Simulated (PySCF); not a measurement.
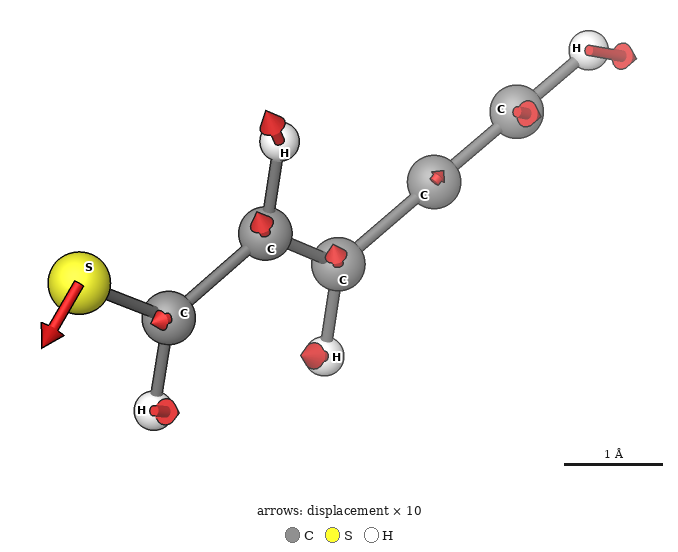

A relaxation of C5H4S. The starting structure is drawn; red arrows show the displacements, 10 times their true length. The two geometries are superimposed by the best rigid fit.

The picture is a ball-and-stick view, seen from a free direction.

The start comes from GFN2-xTB.

Theory: PySCF 2.14.0, density-fitted response routines, PBE0-D3(BJ)/def2-SVP geometry optimisation, gas phase. 

What happened in the run?

Answer. The largest moves after the best rigid fit, 0.079 Å, are those of S and H atoms. Largest moves by element: S 0.079 Å, H 0.078 Å, C 0.041 Å. Among the contacts that change: C–H 1.049 → 1.075 Å, C–C 1.417 → 1.440 Å, C–H 1.087 → 1.103 Å, C–C 1.398 → 1.413 Å. Among the angles between lasting bonds that change: C–C–H 117.7° → 115.0°. After 5 geometry steps the energy has fallen by 5.26 kJ/mol. The largest force component goes from 1.1 to 0.0099 eV/Å. The run took about 20 core-seconds on a shared host.
